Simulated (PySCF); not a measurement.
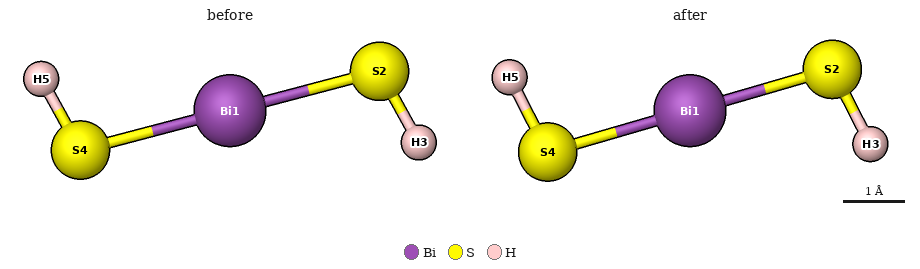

The structure of BiH2S2 (charge +1) before (left) and after (right) a relaxation, at one scale.

A ball-and-stick model, seen face on.

These are results of RKS BP86, Bi def2-SVP with ECP60, S def2-SVP, H def2-SVP; non-relativistic Hamiltonian with scalar-relativistic core potentials; density fitting (PySCF), not measurements. Set-up: symmetry kept (C2h).

**Describe what moved and what it gained.**

Over 5 geometry steps the energy falls by 0.141 eV. The largest force component goes from 1.1 to 0.0039 eV/Å. The largest moves after the best rigid fit, 0.14 Å, are those of H3 and H5. Largest moves by element: H 0.14 Å, S 0.12 Å. Bi stays in place. Near-neighbour distances that change, for instance: Bi1–S2 2.565 → 2.458 Å, S2–H3 1.341 → 1.384 Å. Among the angles between lasting bonds that change: Bi1–S2–H3 104.2° → 100.9°.

Time and hardware: the PySCF run behind this (5 atoms in its input) took 82 s of wall time on 2 threads of Arm Neoverse V2. The host was shared, so the time is rough.
